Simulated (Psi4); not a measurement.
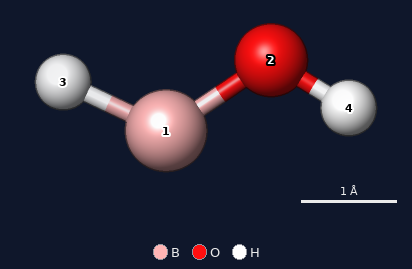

**Figure 1.** The input geometry (ball-and-stick view, seen at a tilt; atoms are numbered from 1 in the order of the input). Bond lengths as drawn: B–H 1.20 Å, B–O 1.33 Å and H–O 0.96 Å.

Run report: BH$_{2}$O, single-point calculation

- system: BH$_{2}$O, multiplicity 2, SMILES [BH]O
- method: B3LYP/def2-SVP, UKS (Psi4 1.11)

The geometry comes from this level: PBE0-D4/def2-TZVP.

Input (calc.in):
```
memory 1600 mb

molecule mol {
  0 2
  B     -0.01152733    -0.91746203     0.73378065
  O      0.22620022     1.02895587    -0.84773114
  H     -2.01104654    -1.95095325     1.02101903
  H      1.90125345     1.72569790    -0.94542998
  units au
  symmetry c1
}

set reference uks
set puream true
set scf_type pk
set dft_radial_points 250
set dft_spherical_points 1202
set maxiter 100

energy("b3lyp/def2-SVP")
```

Launch command:
```bash
psi4 -i calc.in -o calc.out -n 1
```

What the program printed:
```
Psi4 1.11 release

   => Loading Basis Set <=

    Name: DEF2-SVP
    Role: ORBITAL
    Keyword: BASIS

         ---------------------------------------------------------
                                   SCF
                              UKS Reference
                        1 Threads,   1525 MiB Core
         ---------------------------------------------------------

  ==> Geometry <==

    Molecular point group: c1
    Full point group: C1

    Geometry (in Bohr), charge = 0, multiplicity = 2:

       Center              X                  Y                   Z               Mass
    ------------   -----------------  -----------------  -----------------  -----------------
         B           -0.128016241917    -1.128711206988     0.920025158214    11.009305360000
         O            0.109711308083     0.817706693012    -0.661486631786    15.994914619570
         H           -2.127535451917    -2.162202426988     1.207263538214     1.007825032230
         H            1.784764538083     1.514448723012    -0.759185471786     1.007825032230

  Running in c1 symmetry.

  Rotational constants: A =     11.74720  B =      1.13303  C =      1.03336 [cm^-1]
  Rotational constants: A = 352172.12623  B =  33967.32487  C =  30979.33925 [MHz]
  Nuclear repulsion =   25.941696505943401

  Charge       = 0
  Multiplicity = 2
  Electrons    = 15
  Nalpha       = 8
  Nbeta        = 7

  ==> Algorithm <==

  SCF Algorithm Type is PK.
  DIIS enabled.
  MOM disabled.
  Fractional occupation disabled.
  Guess Type is SAD.
  Energy threshold   = 1.00e-06
  Density threshold  = 1.00e-06
  Integral threshold = 1.00e-12

  ==> Primary Basis <==

  Basis Set: DEF2-SVP
    Blend: DEF2-SVP
    Number of shells: 18
    Number of basis functions: 38
    Number of Cartesian functions: 40
    Spherical Harmonics?: true
    Max angular momentum: 2

  ==> DFT Potential <==

   => LibXC <=

    Version 7.1.2

   => Composite Functional: B3LYP <=

    B3LYP Hyb-GGA Exchange-Correlation Functional

    Deriv               =              1
    GGA                 =           TRUE
    Meta                =          FALSE

    Exchange Hybrid     =           TRUE
    MP2 Hybrid          =          FALSE

   => Exchange Functionals <=

    0.0800   Slater exchange
    0.7200         Becke 88

   => Exact (HF) Exchange <=

    0.2000               HF

   => Correlation Functionals <=

    0.1900   Vosko, Wilk & Nusair (VWN5_RPA)
    0.8100   Lee, Yang & Parr

   => LibXC Density Thresholds  <==

    XC_HYB_GGA_XC_B3LYP:  1.00E-15

   => Molecular Quadrature <=

    Radial Scheme          =       TREUTLER
    Pruning Scheme         =           NONE
    Nuclear Scheme         =       TREUTLER

    Blocking Scheme        =         OCTREE
    BS radius alpha        =              1
    Pruning alpha          =              1
    Radial Points          =            250
    Spherical Points       =           1202
    Total Points           =        1147108
    Total Blocks           =           7513
    Max Points             =            256
    Max Functions          =             38
    Weights Tolerance      =       1.00E-15

  ==> Integral Setup <==

  Using in-core PK algorithm.
   Calculation information:
      Number of atoms:                   4
      Number of AO shells:              18
      Number of primitives:             34
      Number of atomic orbitals:        40
      Number of basis functions:        38

      Integral cutoff                 1.00e-12
      Number of threads:                 1

  Performing in-core PK
  Using 549822 doubles for integral storage.
  We computed 14706 shell quartets total.
  Whereas there are 14706 unique shell quartets.

  ==> DiskJK: Disk-Based J/K Matrices <==

    J tasked:                  Yes
    K tasked:                  Yes
    wK tasked:                  No
    Memory [MiB]:               15
    Schwarz Cutoff:          1E-12

  Cached 50.0% of DFT collocation blocks in 0.580 [GiB].

  Minimum eigenvalue in the overlap matrix is 2.3181891030E-02.
  Reciprocal condition number of the overlap matrix is 5.6356586851E-03.
    Using symmetric orthogonalization.

  ==> Pre-Iterations <==

  SCF Guess: Superposition of Atomic Densities via on-the-fly atomic UHF (no occupation information).

   -------------------------
    Irrep   Nso     Nmo
   -------------------------
     A         38      38
   -------------------------
    Total      38      38
   -------------------------

  ==> Iterations <==

                        Total Energy        Delta E     RMS |[F,P]|

   @UKS iter SAD:  -100.68755489844148   -1.00688e+02   0.00000e+00
   @UKS iter   1:  -101.02996895558267   -3.42414e-01   1.51379e-02 DIIS/ADIIS
   @UKS iter   2:  -100.78678269883196    2.43186e-01   2.56638e-02 DIIS/ADIIS
   @UKS iter   3:  -101.15839657132221   -3.71614e-01   2.10571e-03 DIIS/ADIIS
   @UKS iter   4:  -101.16240603604994   -4.00946e-03   4.17621e-04 DIIS/ADIIS
   @UKS iter   5:  -101.16254970462211   -1.43669e-04   5.31957e-05 DIIS
   @UKS iter   6:  -101.16255232507399   -2.62045e-06   6.92306e-06 DIIS
   @UKS iter   7:  -101.16255242415237   -9.90784e-08   2.56187e-06 DIIS
   @UKS iter   8:  -101.16255243546482   -1.13125e-08   7.82845e-07 DIIS
  Energy and wave function converged.

  ==> Post-Iterations <==

   Electrons on quadrature grid:
      Nalpha   =    7.9999999996 ; deviation = -3.702e-10
      Nbeta    =    6.9999999996 ; deviation = -3.643e-10
      Ntotal   =   14.9999999993 ; deviation = -7.345e-10

   @Spin Contamination Metric:   1.428518074E-03
   @S^2 Expected:                7.500000000E-01
   @S^2 Observed:                7.514285181E-01
   @S   Expected:                5.000000000E-01
   @S   Observed:                5.000000000E-01

    Orbital Energies [Eh]
    ---------------------

    Alpha Occupied:

       1A    -19.181890     2A     -6.798809     3A     -1.044341
       4A     -0.593623     5A     -0.438614     6A     -0.412500
       7A     -0.390656     8A     -0.191278

    Alpha Virtual:

       9A     -0.020767    10A      0.041456    11A      0.161739
      12A      0.184216    13A      0.221768    14A      0.284716
      15A      0.306593    16A      0.512224    17A      0.543489
      18A      0.681381    19A      0.916224    20A      0.928944
      21A      0.945676    22A      0.968633    23A      1.094135
      24A      1.126286    25A      1.247155    26A      1.353382
      27A      1.472840    28A      1.514941    29A      1.671578
      30A      1.772364    31A      1.947114    32A      2.202651
      33A      2.479115    34A      2.849033    35A      2.958461
      36A      3.095533    37A      3.291307    38A      3.652793

    Beta Occupied:

       1A    -19.180069     2A     -6.788327     3A     -1.039383
       4A     -0.588006     5A     -0.419207     6A     -0.392596
       7A     -0.389246

    Beta Virtual:

       8A     -0.049664     9A     -0.001465    10A      0.043950
      11A      0.167007    12A      0.199024    13A      0.235928
      14A      0.317181    15A      0.330865    16A      0.527284
      17A      0.555733    18A      0.699200    19A      0.926371
      20A      0.934463    21A      0.980046    22A      1.000258
      23A      1.118727    24A      1.134176    25A      1.265675
      26A      1.369403    27A      1.479359    28A      1.530898
      29A      1.688789    30A      1.788104    31A      1.972458
      32A      2.207883    33A      2.495136    34A      2.855209
      35A      2.959600    36A      3.107427    37A      3.296874
      38A      3.657478

    Final Occupation by Irrep:
              A
    DOCC [     7 ]
    SOCC [     1 ]
    NA   [     8 ]
    NB   [     7 ]

  @UKS Final Energy:  -101.16255243546482

   => Energetics <=

    Nuclear Repulsion Energy =             25.9416965059434013
    One-Electron Energy =                -188.5889581610933305
    Two-Electron Energy =                  72.2919041797013051
    DFT Exchange-Correlation Energy =     -10.8071949600161972
    Empirical Dispersion Energy =           0.0000000000000000
    VV10 Nonlocal Energy =                  0.0000000000000000
    Total Energy =                       -101.1625524354648178

  UHF NO Occupations:
  HONO-2 :    6  A 1.9997528
  HONO-1 :    7  A 1.9996042
  HONO-0 :    8  A 1.0000000
  LUNO+0 :    9  A 0.0003958
  LUNO+1 :   10  A 0.0002472
  LUNO+2 :   11  A 0.0000471
  LUNO+3 :   12  A 0.0000214

Computation Completed

Properties will be evaluated at   0.000000,   0.000000,   0.000000 [a0]

Properties computed using the SCF density matrix

 Multipole Moments:

 ------------------------------------------------------------------------------------
     Multipole            Electronic (a.u.)      Nuclear  (a.u.)        Total (a.u.)
 ------------------------------------------------------------------------------------

 L = 1.  Multiply by 2.5417464519 to convert [e a0] to [Debye]
 Dipole X            :          0.5637940           -0.1051617            0.4586323
 Dipole Y            :          0.1408104            0.2503438            0.3911542
 Dipole Z            :          0.0468932           -0.2436892           -0.1967960
 Magnitude           :                                                    0.6340929

 ------------------------------------------------------------------------------------

	total time  =         60 seconds =       1.00 minutes

    Psi4 run time: 0:00:59.98
```

Results in brief:

```csv
quantity,value
outcome,converged
total energy,−101.162552 hartree
basis functions,38
⟨S²⟩,0.751
dipole moment,1.61 D
hardware,"1 thread of Intel Xeon @ 2.50GHz (Skylake/Cascade Lake), 189 GiB of memory available, shared host"
wall time,63 s
peak memory,0.92 GiB
```
